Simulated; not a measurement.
Predicting a hybrid from its neighbours: C3H6O (acetone)

The species is C3H6O (10 atoms), meant as a singlet with charge 0. SMILES: `CC(C)=O`. Geometry: relaxed at PBE0-D4/def2-TZVP.

The electronic atomisation energy y, in eV, basis cc-pVDZ; a is the functional's share of exact exchange. Programs: an electronic-structure code.

```
functional  program     a  y (eV)
    r2SCAN  unnamed     0   42.06
       PBE  unnamed     0   42.93
     B3LYP  unnamed   0.2   41.68
   r2SCAN0  unnamed  0.25       ?
      PBE0  unnamed  0.25   42.08
     BHLYP  unnamed   0.5   40.42
```

Problem. Fit y = c + s·a to the known rows and predict r2SCAN0.

Solution. 
1. Means of the 5 rows: a = 0.1900, y = 41.834.
2. Σ(Δa)² = 0.172, Σ(Δa·Δy) = -0.6763, so the slope is -0.6763/0.172 = -3.932.
3. Intercept: 41.834 − (-3.932) × 0.1900 = 42.581. The largest residual of the fit is 0.52.
4. r2SCAN0: 42.581 + (-3.932) × 0.25 = 41.60 eV.

The run gave 41.38 eV, so the prediction is off by +0.22 eV, within the scatter of the fit. The rows mix families of semi-local functionals, which the line can't see.

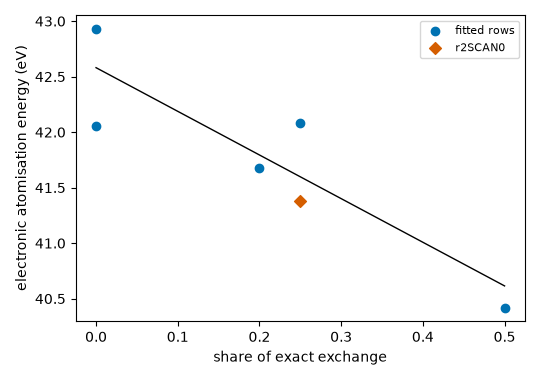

The fitted line, with the withheld row.

Timing: 24 timed runs behind this needed 0.1 to 11 s of wall time each (median 0.4 s), on one thread of Arm Neoverse V2. Launch command of the longest: `dft run input.yaml --threads 1 --pin off --max-ram 3480MiB --events-out events.jsonl --progress --plain --runs-dir runs`. The hosts were shared, so the times are rough. The program was a development build.
